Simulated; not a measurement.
Molecular dynamics of NaH8ClO4 (part 1 of 2)

- system: NaH8ClO4 (disordered cell, 14 atoms in the cell)
- method: DFT PBE, scalar-relativistic, plane waves, PAW, no spin polarisation

It belongs to a series of runs on one base structure; here: dynamics from the start. Figures and captions count atoms from 1; the log counts them from 0 in places.

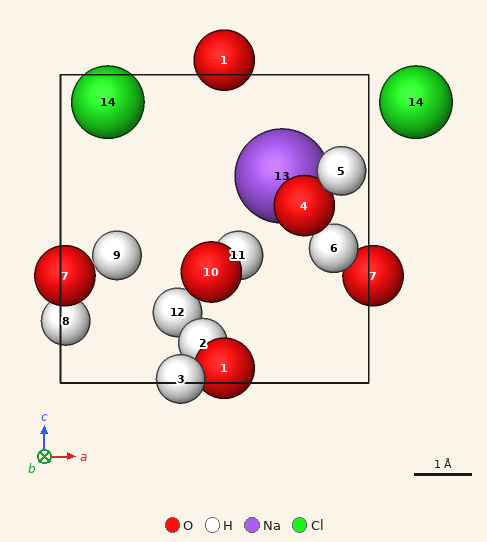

**Figure 1.** The starting structure (spheres-only view of the cell of the calculation, along the b axis; bonded neighbours outside the cell are drawn too; atoms are numbered from 1 in the order of the input).

Input
```yaml
accuracy: low
crystal:
  lattice:
    - [5.473704, 0.0, 0.0]
    - [0.0, 5.473704, 0.0]
    - [0.0, 0.0, 5.473704]
  atoms:
    - { symbol: O, position: [0.53130281, 0.28406297, 0.04785111] }
    - { symbol: H, position: [0.4620751, 0.43063659, 0.13091352] }
    - { symbol: H, position: [0.38994989, 0.17993256, 0.01327519] }
    - { symbol: O, position: [0.79120457, 0.10620783, 0.57583214] }
    - { symbol: H, position: [0.91183812, 0.03270632, 0.68854127] }
    - { symbol: H, position: [0.88645754, 0.16960901, 0.43747626] }
    - { symbol: O, position: [1.01434937, 0.489552, 0.34827253] }
    - { symbol: H, position: [1.01670703, 0.59561239, 0.20157513] }
    - { symbol: H, position: [1.18317285, 0.51569568, 0.41415272] }
    - { symbol: O, position: [0.48958338, 0.75097827, 0.36032191] }
    - { symbol: H, position: [0.57757985, 0.89863415, 0.41403886] }
    - { symbol: H, position: [0.37966904, 0.80865058, 0.22902335] }
    - { symbol: Na, position: [0.71911854, 0.53545593, 0.67199826] }
    - { symbol: Cl, position: [0.1536293, 0.81768463, 0.91145255] }
basis:
  ecutwfc: 420.0
kpoints:
  mp_grid: { grid: [1, 1, 1] }
hamiltonian:
  xc: pbe
scf:
  occupations: { method: fermi_dirac, width: 0.05 }
  lower_state_search: "off"
md:
  timestep: 0.75
  n_steps: 300
  ensemble: nvt_langevin
  temperature: 250.0
  initial_velocities: maxwell_boltzmann
  seed: 27162
  friction: 0.02
```

Command:
```bash
dft run input.yaml --threads 1 --pin off --max-ram 3072MiB --backend cpu --events-out ev --progress --plain --runs-dir out
```

Output
```
Warning: md: disabling space-group detection — thermal motion breaks the input geometry's symmetry, so no spatial operation reduces the k-mesh or symmetrises the density; time reversal is kept, so that k and −k are solved as one point where they differ and the mesh holds both, and exact exchange and, on two spinor components, a DFT+U term hold to it where the run has them: on two components no moment then forms, and a state that bears one, which a typed moment (crystal.atoms[].spin; refused beside efield: under a hybrid functional) reaches, can lie lower, under hf by electronvolts; crystal.symmetry.detect: false (a key that needs symmetry detection or time reversal refuses this as the deck is read) with time_reversal: false beside it drops time reversal too
Engine: dft, aarch64-unknown-linux-gnu
Pseudopotentials: kind: paw
Pseudopotential: O, paw, valence charge 6, recommended cutoff 420 eV (normal), O.paw
Pseudopotential: H, paw, valence charge 1, recommended cutoff 420 eV (normal), H.paw
Pseudopotential: Na, paw, valence charge 9, recommended cutoff 420 eV (normal), Na.paw
Pseudopotential: Cl, paw, valence charge 7, recommended cutoff 420 eV (normal), Cl.paw
Functional definition: PBE
  parameter kappa = 0.804
  parameter beta = 0.06672455060314922
  exchange = pbe_x(kappa = kappa, mu = beta*pi^2/3)
  correlation = pbe_c(beta = beta)
Crystal: 14 atoms, lattice volume = 164.000 Å³
Basis set: ecut = 420 eV, 3191 PW (Γ), exchange–correlation on 80×80×80 points (8 copies of the dense FFT grid, shifted against one another)
Bands: 38, of which v1, the nominal top of the filled ones, is band 24 counted from 1 (23 counted from 0)
Symmetry: 1 space group operations
k-points: 1
Non-local potential: O, projectors of the file, l = 0: 2, l = 1: 2, l = 2: 1
Non-local potential: H, projectors of the file, l = 0: 2, l = 1: 1
Non-local potential: Na, projectors of the file, l = 0: 3, l = 1: 2, l = 2: 1
Non-local potential: Cl, projectors of the file, l = 0: 2, l = 1: 2, l = 2: 2
PAW form: soft (Blöchl's): semilocal exchange-correlation on the pseudo side does not see the compensation charge
PAW one-centre angular grid: O, 110 points (default); XC on 64 Gauss nodes
PAW one-centre angular grid: H, 110 points (default); XC on 64 Gauss nodes
PAW one-centre angular grid: Na, 110 points (default); XC on 64 Gauss nodes
PAW one-centre angular grid: Cl, 110 points (default); XC on 64 Gauss nodes
Initial density: superposition of atomic densities (neutral atoms: chi_scale 0, normalization atom), corrected by the library's trained network
Initial wavefunctions: pseudopotential atomic-orbital guess
Functional: x = pbe(κ = 0.804, μ = 0.2195149727645171), c = pbe(β = 0.06672455060314922)
SCF iter   1: F=—  HF=-4967.323948 eV  |F-HF|=—  |Δ(HF+E_count)|=         —  Δρ=2.76e-3  dr2=1.55e-2  ethr=1.77e-3  ⟨swp⟩=5.0  Hψ=171  notcnv=0  defer=5
preconditioner: auto → Resta (q_TF=auto, 2.223 Å⁻¹)  ε∞=2.1  [insulator: Δε(μ)=4.492 eV  Ē_g=18.344 eV  σ=0.050 eV  W_gap=1.00  n_scr=26 (ndim 8)  ℏωp=19.7 eV  f_vac=0.214  D(μ)=0.00/eV (n_scr^D=0)  ε∞_Penn≈2.1]
SCF iter   2: F=—  HF=-4967.319036 eV  |F-HF|=—  |Δ(HF+E_count)|=   4.91e-3  Δρ=1.16e-3  dr2=2.50e-3  ethr=3.24e-5  ⟨swp⟩=3.0  Hψ=78  notcnv=0  defer=5
SCF iter   3: F=—  HF=-4967.317464 eV  |F-HF|=—  |Δ(HF+E_count)|=   1.57e-3  Δρ=4.16e-4  dr2=4.15e-4  ethr=5.21e-6  ⟨swp⟩=3.0  Hψ=55  notcnv=0  defer=5
SCF iter   4: F=—  HF=-4967.317396 eV  |F-HF|=—  |Δ(HF+E_count)|=   6.75e-5  Δρ=2.50e-4  dr2=8.40e-5  ethr=8.66e-7  ⟨swp⟩=2.0  Hψ=50  notcnv=0  defer=5
SCF iter   5: F=—  HF=-4967.317382 eV  |F-HF|=—  |Δ(HF+E_count)|=   1.41e-5  Δρ=5.80e-5  dr2=4.22e-6  ethr=1.75e-7  ⟨swp⟩=2.0  Hψ=52  notcnv=0  defer=5
SCF iter   6: F=—  HF=-4967.317390 eV  |F-HF|=—  |Δ(HF+E_count)|=   8.26e-6  Δρ=1.42e-5  dr2=2.73e-7  ethr=8.79e-9  ⟨swp⟩=2.0  Hψ=47  notcnv=0  defer=5
SCF iter   7: F=—  HF=-4967.317390 eV  |F-HF|=—  |Δ(HF+E_count)|=   9.60e-8  Δρ=6.07e-6  dr2=5.03e-8  ethr=5.70e-10  ⟨swp⟩=2.0  Hψ=56  notcnv=0  defer=5
SCF iter   8: F=-4967.317390 eV  HF=-4967.317390 eV  |F-HF|=1.07e-9  |Δ(HF+E_count)|=   4.92e-9  Δρ=2.23e-6  dr2=5.29e-9  ethr=2.92e-11  ⟨swp⟩=5.0  Hψ=117  notcnv=0
SCF 1 converged in 8 iterations: F = -4967.317390 eV  dr2 = 5.29e-9
  greatest PAW one-centre occupation: 0.999 electrons in one spin orbital (limit 2), on the Na atom at site 12 (counted from 0), in its partial waves of l = 0
md step     0: t =     0.00 fs  T =   232.1 K  F+E_penalty+E_count = -4967.31739025 eV  E_kin = 0.420095 eV  (8 SCF iters)
Initial density: handed on by an earlier stage of this run
Initial wavefunctions: those handed on with the density
iter 1 solved again at ethr=9.11e-6 eV; its pass at ethr=3.10e-3 eV (dr2=4.37e-3 eV) is discarded
SCF iter   1: F=—  HF=-4967.309536 eV  |F-HF|=—  |Δ(HF+E_count)|=         —  Δρ=2.67e-3  dr2=4.62e-3  ethr=9.11e-6  ⟨swp⟩=3.0  Hψ=189  notcnv=0
preconditioner: auto → Resta (q_TF=auto, 2.223 Å⁻¹)  ε∞=2.1  [insulator: Δε(μ)=4.399 eV  Ē_g=18.364 eV  σ=0.050 eV  W_gap=1.00  n_scr=26 (ndim 8)  ℏωp=19.7 eV  f_vac=0.223  D(μ)=0.00/eV (n_scr^D=0)  ε∞_Penn≈2.1]
SCF iter   2: F=—  HF=-4967.309017 eV  |F-HF|=—  |Δ(HF+E_count)|=   5.19e-4  Δρ=1.22e-3  dr2=7.46e-4  ethr=9.11e-6  ⟨swp⟩=2.0  Hψ=54  notcnv=0
SCF iter   3: F=—  HF=-4967.309089 eV  |F-HF|=—  |Δ(HF+E_count)|=   7.18e-5  Δρ=4.74e-4  dr2=1.45e-4  ethr=1.55e-6  ⟨swp⟩=2.0  Hψ=51  notcnv=0
SCF iter   4: F=—  HF=-4967.309108 eV  |F-HF|=—  |Δ(HF+E_count)|=   1.95e-5  Δρ=5.80e-5  dr2=4.92e-6  ethr=3.01e-7  ⟨swp⟩=2.0  Hψ=48  notcnv=0
SCF iter   5: F=—  HF=-4967.309094 eV  |F-HF|=—  |Δ(HF+E_count)|=   1.48e-5  Δρ=2.36e-5  dr2=7.18e-7  ethr=1.03e-8  ⟨swp⟩=2.0  Hψ=58  notcnv=0
SCF iter   6: F=—  HF=-4967.309094 eV  |F-HF|=—  |Δ(HF+E_count)|=   3.67e-8  Δρ=1.02e-5  dr2=1.28e-7  ethr=1.49e-9  ⟨swp⟩=2.0  Hψ=56  notcnv=0
SCF iter   7: F=-4967.309094 eV  HF=-4967.309094 eV  |F-HF|=3.92e-10  |Δ(HF+E_count)|=  8.55e-11  Δρ=1.66e-6  dr2=5.56e-9  ethr=2.92e-11  ⟨swp⟩=4.0  Hψ=144  notcnv=0
SCF 2 converged in 7 iterations: F = -4967.309094 eV  dr2 = 5.56e-9
md step     1: t =     0.75 fs  T =   210.9 K  F+E_penalty+E_count = -4967.30909359 eV  E_kin = 0.381704 eV  (7 SCF iters)
[... from here on the SCF iterations and repeated set-up lines of each step are left out, up to the last step ...]
md step     2: t =     1.50 fs  T =   186.5 K  F+E_penalty+E_count = -4967.28951807 eV  E_kin = 0.337578 eV  (7 SCF iters)
md step     3: t =     2.25 fs  T =   182.9 K  F+E_penalty+E_count = -4967.27282116 eV  E_kin = 0.330967 eV  (7 SCF iters)
md step     4: t =     3.00 fs  T =   178.9 K  F+E_penalty+E_count = -4967.26323365 eV  E_kin = 0.323745 eV  (7 SCF iters)
md step     5: t =     3.75 fs  T =   167.4 K  F+E_penalty+E_count = -4967.26051875 eV  E_kin = 0.302988 eV  (6 SCF iters)
md step     6: t =     4.50 fs  T =   174.8 K  F+E_penalty+E_count = -4967.26338424 eV  E_kin = 0.316300 eV  (6 SCF iters)
md step     7: t =     5.25 fs  T =   160.7 K  F+E_penalty+E_count = -4967.26689387 eV  E_kin = 0.290833 eV  (6 SCF iters)
md step     8: t =     6.00 fs  T =   158.6 K  F+E_penalty+E_count = -4967.26344898 eV  E_kin = 0.286932 eV  (6 SCF iters)
md step     9: t =     6.75 fs  T =   165.6 K  F+E_penalty+E_count = -4967.24960672 eV  E_kin = 0.299615 eV  (6 SCF iters)
md step    10: t =     7.50 fs  T =   152.9 K  F+E_penalty+E_count = -4967.23491837 eV  E_kin = 0.276630 eV  (7 SCF iters)
md step    11: t =     8.25 fs  T =   163.9 K  F+E_penalty+E_count = -4967.23508145 eV  E_kin = 0.296628 eV  (6 SCF iters)
md step    12: t =     9.00 fs  T =   181.7 K  F+E_penalty+E_count = -4967.25856338 eV  E_kin = 0.328845 eV  (6 SCF iters)
md step    13: t =     9.75 fs  T =   196.6 K  F+E_penalty+E_count = -4967.28882832 eV  E_kin = 0.355729 eV  (5 SCF iters)
md step    14: t =    10.50 fs  T =   212.1 K  F+E_penalty+E_count = -4967.30288016 eV  E_kin = 0.383886 eV  (6 SCF iters)
md step    15: t =    11.25 fs  T =   225.1 K  F+E_penalty+E_count = -4967.29160449 eV  E_kin = 0.407330 eV  (6 SCF iters)
md step    16: t =    12.00 fs  T =   218.2 K  F+E_penalty+E_count = -4967.26655476 eV  E_kin = 0.394779 eV  (6 SCF iters)
md step    17: t =    12.75 fs  T =   192.6 K  F+E_penalty+E_count = -4967.25571236 eV  E_kin = 0.348530 eV  (6 SCF iters)
md step    18: t =    13.50 fs  T =   232.0 K  F+E_penalty+E_count = -4967.27187907 eV  E_kin = 0.419822 eV  (6 SCF iters)
md step    19: t =    14.25 fs  T =   268.6 K  F+E_penalty+E_count = -4967.29921481 eV  E_kin = 0.486125 eV  (6 SCF iters)
md step    20: t =    15.00 fs  T =   276.2 K  F+E_penalty+E_count = -4967.30876383 eV  E_kin = 0.499800 eV  (7 SCF iters)
md step    21: t =    15.75 fs  T =   263.7 K  F+E_penalty+E_count = -4967.29184388 eV  E_kin = 0.477219 eV  (6 SCF iters)
md step    22: t =    16.50 fs  T =   249.5 K  F+E_penalty+E_count = -4967.26084269 eV  E_kin = 0.451508 eV  (6 SCF iters)
md step    23: t =    17.25 fs  T =   241.4 K  F+E_penalty+E_count = -4967.24066371 eV  E_kin = 0.436919 eV  (6 SCF iters)
md step    24: t =    18.00 fs  T =   233.8 K  F+E_penalty+E_count = -4967.25239817 eV  E_kin = 0.423150 eV  (6 SCF iters)
md step    25: t =    18.75 fs  T =   236.4 K  F+E_penalty+E_count = -4967.28418544 eV  E_kin = 0.427709 eV  (6 SCF iters)
md step    26: t =    19.50 fs  T =   226.8 K  F+E_penalty+E_count = -4967.31536242 eV  E_kin = 0.410455 eV  (7 SCF iters)
md step    27: t =    20.25 fs  T =   239.6 K  F+E_penalty+E_count = -4967.33913260 eV  E_kin = 0.433503 eV  (6 SCF iters)
md step    28: t =    21.00 fs  T =   229.2 K  F+E_penalty+E_count = -4967.34005961 eV  E_kin = 0.414736 eV  (6 SCF iters)
md step    29: t =    21.75 fs  T =   232.4 K  F+E_penalty+E_count = -4967.31229547 eV  E_kin = 0.420612 eV  (6 SCF iters)
md step    30: t =    22.50 fs  T =   215.0 K  F+E_penalty+E_count = -4967.27295006 eV  E_kin = 0.389005 eV  (7 SCF iters)
md step    31: t =    23.25 fs  T =   199.4 K  F+E_penalty+E_count = -4967.26359085 eV  E_kin = 0.360905 eV  (6 SCF iters)
md step    32: t =    24.00 fs  T =   196.3 K  F+E_penalty+E_count = -4967.29656740 eV  E_kin = 0.355296 eV  (6 SCF iters)
md step    33: t =    24.75 fs  T =   205.3 K  F+E_penalty+E_count = -4967.33491455 eV  E_kin = 0.371592 eV  (6 SCF iters)
md step    34: t =    25.50 fs  T =   201.5 K  F+E_penalty+E_count = -4967.34888383 eV  E_kin = 0.364597 eV  (6 SCF iters)
md step    35: t =    26.25 fs  T =   185.1 K  F+E_penalty+E_count = -4967.33525505 eV  E_kin = 0.334943 eV  (5 SCF iters)
md step    36: t =    27.00 fs  T =   172.4 K  F+E_penalty+E_count = -4967.30934148 eV  E_kin = 0.312035 eV  (6 SCF iters)
md step    37: t =    27.75 fs  T =   163.9 K  F+E_penalty+E_count = -4967.28924058 eV  E_kin = 0.296562 eV  (6 SCF iters)
md step    38: t =    28.50 fs  T =   174.3 K  F+E_penalty+E_count = -4967.28691982 eV  E_kin = 0.315495 eV  (6 SCF iters)
md step    39: t =    29.25 fs  T =   187.0 K  F+E_penalty+E_count = -4967.30499952 eV  E_kin = 0.338480 eV  (6 SCF iters)
md step    40: t =    30.00 fs  T =   212.0 K  F+E_penalty+E_count = -4967.33406230 eV  E_kin = 0.383638 eV  (7 SCF iters)
md step    41: t =    30.75 fs  T =   206.6 K  F+E_penalty+E_count = -4967.35644435 eV  E_kin = 0.373868 eV  (6 SCF iters)
md step    42: t =    31.50 fs  T =   190.7 K  F+E_penalty+E_count = -4967.36024902 eV  E_kin = 0.345167 eV  (6 SCF iters)
md step    43: t =    32.25 fs  T =   162.9 K  F+E_penalty+E_count = -4967.34714204 eV  E_kin = 0.294747 eV  (5 SCF iters)
md step    44: t =    33.00 fs  T =   150.1 K  F+E_penalty+E_count = -4967.33224453 eV  E_kin = 0.271585 eV  (6 SCF iters)
md step    45: t =    33.75 fs  T =   161.1 K  F+E_penalty+E_count = -4967.32879984 eV  E_kin = 0.291581 eV  (6 SCF iters)
md step    46: t =    34.50 fs  T =   156.3 K  F+E_penalty+E_count = -4967.33908614 eV  E_kin = 0.282757 eV  (6 SCF iters)
md step    47: t =    35.25 fs  T =   175.5 K  F+E_penalty+E_count = -4967.35222354 eV  E_kin = 0.317526 eV  (6 SCF iters)
md step    48: t =    36.00 fs  T =   193.9 K  F+E_penalty+E_count = -4967.34811916 eV  E_kin = 0.350860 eV  (6 SCF iters)
md step    49: t =    36.75 fs  T =   202.5 K  F+E_penalty+E_count = -4967.31198586 eV  E_kin = 0.366448 eV  (6 SCF iters)
md step    50: t =    37.50 fs  T =   189.4 K  F+E_penalty+E_count = -4967.26768097 eV  E_kin = 0.342686 eV  (7 SCF iters)
md step    51: t =    38.25 fs  T =   179.8 K  F+E_penalty+E_count = -4967.24613666 eV  E_kin = 0.325359 eV  (6 SCF iters)
md step    52: t =    39.00 fs  T =   177.6 K  F+E_penalty+E_count = -4967.25559941 eV  E_kin = 0.321371 eV  (6 SCF iters)
md step    53: t =    39.75 fs  T =   207.5 K  F+E_penalty+E_count = -4967.28222962 eV  E_kin = 0.375496 eV  (6 SCF iters)
md step    54: t =    40.50 fs  T =   202.6 K  F+E_penalty+E_count = -4967.29453324 eV  E_kin = 0.366713 eV  (6 SCF iters)
md step    55: t =    41.25 fs  T =   198.5 K  F+E_penalty+E_count = -4967.28176302 eV  E_kin = 0.359187 eV  (6 SCF iters)
md step    56: t =    42.00 fs  T =   199.3 K  F+E_penalty+E_count = -4967.24340195 eV  E_kin = 0.360591 eV  (6 SCF iters)
md step    57: t =    42.75 fs  T =   148.0 K  F+E_penalty+E_count = -4967.20782572 eV  E_kin = 0.267752 eV  (6 SCF iters)
md step    58: t =    43.50 fs  T =   127.8 K  F+E_penalty+E_count = -4967.21586417 eV  E_kin = 0.231281 eV  (6 SCF iters)
md step    59: t =    44.25 fs  T =   179.9 K  F+E_penalty+E_count = -4967.26149741 eV  E_kin = 0.325480 eV  (6 SCF iters)
md step    60: t =    45.00 fs  T =   197.2 K  F+E_penalty+E_count = -4967.29910799 eV  E_kin = 0.356814 eV  (7 SCF iters)
md step    61: t =    45.75 fs  T =   188.6 K  F+E_penalty+E_count = -4967.28807601 eV  E_kin = 0.341346 eV  (6 SCF iters)
md step    62: t =    46.50 fs  T =   167.1 K  F+E_penalty+E_count = -4967.24293094 eV  E_kin = 0.302383 eV  (6 SCF iters)
md step    63: t =    47.25 fs  T =   156.9 K  F+E_penalty+E_count = -4967.20587615 eV  E_kin = 0.283959 eV  (6 SCF iters)
md step    64: t =    48.00 fs  T =   146.5 K  F+E_penalty+E_count = -4967.20390277 eV  E_kin = 0.265191 eV  (6 SCF iters)
md step    65: t =    48.75 fs  T =   144.5 K  F+E_penalty+E_count = -4967.22418984 eV  E_kin = 0.261418 eV  (6 SCF iters)
md step    66: t =    49.50 fs  T =   158.6 K  F+E_penalty+E_count = -4967.24565184 eV  E_kin = 0.286949 eV  (6 SCF iters)
md step    67: t =    50.25 fs  T =   156.8 K  F+E_penalty+E_count = -4967.24843540 eV  E_kin = 0.283758 eV  (6 SCF iters)
md step    68: t =    51.00 fs  T =   161.9 K  F+E_penalty+E_count = -4967.22967311 eV  E_kin = 0.292911 eV  (6 SCF iters)
md step    69: t =    51.75 fs  T =   137.5 K  F+E_penalty+E_count = -4967.20887366 eV  E_kin = 0.248746 eV  (6 SCF iters)
md step    70: t =    52.50 fs  T =   150.6 K  F+E_penalty+E_count = -4967.21382893 eV  E_kin = 0.272595 eV  (7 SCF iters)
md step    71: t =    53.25 fs  T =   163.2 K  F+E_penalty+E_count = -4967.23535252 eV  E_kin = 0.295277 eV  (6 SCF iters)
md step    72: t =    54.00 fs  T =   165.6 K  F+E_penalty+E_count = -4967.25582171 eV  E_kin = 0.299618 eV  (6 SCF iters)
md step    73: t =    54.75 fs  T =   173.4 K  F+E_penalty+E_count = -4967.27290812 eV  E_kin = 0.313783 eV  (6 SCF iters)
md step    74: t =    55.50 fs  T =   169.1 K  F+E_penalty+E_count = -4967.28778105 eV  E_kin = 0.306018 eV  (6 SCF iters)
md step    75: t =    56.25 fs  T =   192.4 K  F+E_penalty+E_count = -4967.28555994 eV  E_kin = 0.348259 eV  (6 SCF iters)
md step    76: t =    57.00 fs  T =   173.8 K  F+E_penalty+E_count = -4967.25857974 eV  E_kin = 0.314571 eV  (6 SCF iters)
md step    77: t =    57.75 fs  T =   176.4 K  F+E_penalty+E_count = -4967.22806839 eV  E_kin = 0.319163 eV  (6 SCF iters)
SCF 300 converged in 6 iterations: F = -4967.101944 eV  dr2 = 2.90e-9
md step   299: t =   224.25 fs  T =   234.4 K  F+E_penalty+E_count = -4967.10194439 eV  E_kin = 0.424188 eV  (6 SCF iters)
iter 1 solved again at ethr=1.65e-5 eV; its pass at ethr=3.10e-3 eV (dr2=7.94e-3 eV) is discarded
SCF iter   1: F=—  HF=-4967.059822 eV  |F-HF|=—  |Δ(HF+E_count)|=         —  Δρ=3.23e-3  dr2=8.04e-3  ethr=1.65e-5  ⟨swp⟩=3.0  Hψ=217  notcnv=0
preconditioner: auto → Resta (q_TF=auto, 2.223 Å⁻¹)  ε∞=2.1  [insulator: Δε(μ)=4.574 eV  Ē_g=18.401 eV  σ=0.050 eV  W_gap=1.00  n_scr=26 (ndim 8)  ℏωp=19.7 eV  f_vac=0.226  D(μ)=0.00/eV (n_scr^D=0)  ε∞_Penn≈2.1]
SCF iter   2: F=—  HF=-4967.058531 eV  |F-HF|=—  |Δ(HF+E_count)|=   1.29e-3  Δρ=1.36e-3  dr2=9.97e-4  ethr=1.65e-5  ⟨swp⟩=2.0  Hψ=72  notcnv=0
SCF iter   3: F=—  HF=-4967.058556 eV  |F-HF|=—  |Δ(HF+E_count)|=   2.49e-5  Δρ=6.23e-4  dr2=2.15e-4  ethr=2.08e-6  ⟨swp⟩=2.0  Hψ=47  notcnv=0
SCF iter   4: F=—  HF=-4967.058618 eV  |F-HF|=—  |Δ(HF+E_count)|=   6.22e-5  Δρ=5.96e-5  dr2=6.21e-6  ethr=4.48e-7  ⟨swp⟩=3.0  Hψ=62  notcnv=0
SCF iter   5: F=—  HF=-4967.058622 eV  |F-HF|=—  |Δ(HF+E_count)|=   3.50e-6  Δρ=3.59e-5  dr2=1.63e-6  ethr=1.29e-8  ⟨swp⟩=2.0  Hψ=50  notcnv=0
SCF iter   6: F=—  HF=-4967.058621 eV  |F-HF|=—  |Δ(HF+E_count)|=   2.11e-7  Δρ=1.15e-5  dr2=1.68e-7  ethr=3.41e-9  ⟨swp⟩=2.0  Hψ=57  notcnv=0
SCF iter   7: F=-4967.058622 eV  HF=-4967.058622 eV  |F-HF|=3.42e-9  |Δ(HF+E_count)|=   1.82e-8  Δρ=2.24e-6  dr2=7.08e-9  ethr=2.92e-11  ⟨swp⟩=4.0  Hψ=143  notcnv=0
SCF 301 converged in 7 iterations: F = -4967.058622 eV  dr2 = 7.08e-9
md step   300: t =   225.00 fs  T =   195.4 K  F+E_penalty+E_count = -4967.05862151 eV  E_kin = 0.353611 eV  (7 SCF iters)
```

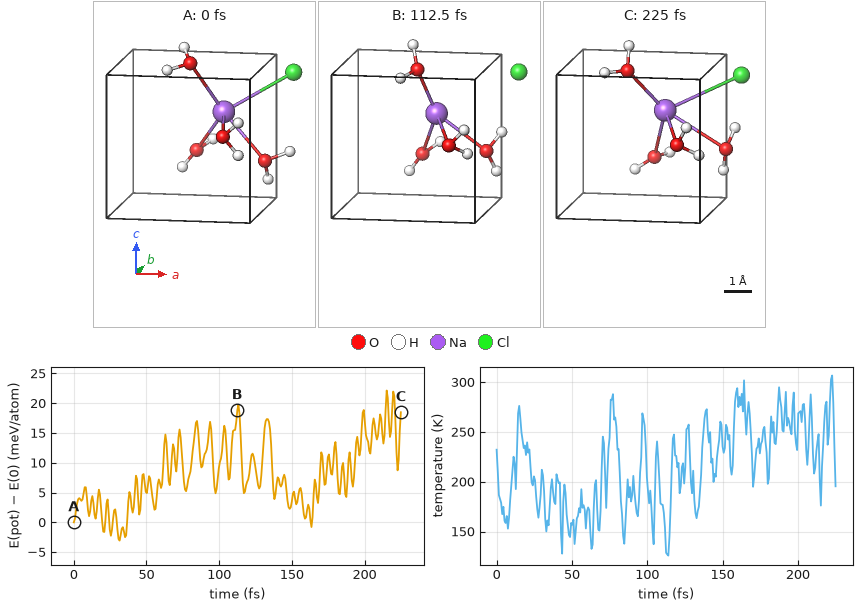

**Figure 2.** Frames of the molecular dynamics (ball-and-stick, simulation cell, seen slightly off an axis) above the curves, on which the letters mark them. The trajectory kept here has 301 frames over 225 fs. The temperature starts at 232 K, ranges from 126 to 307 K and averages 239 K over the second half. The potential energy ends 18.5 meV/atom above its first value. With the common drift removed, the root-mean-square displacement is 0.51 Å, and H9 has moved furthest (1.08 Å).

The PBE dynamics run behind this (14 atoms in its input) needed 3.5 min (wall time) on one thread of Arm Neoverse V1. The host was shared, so the time is rough. The program was a development build.
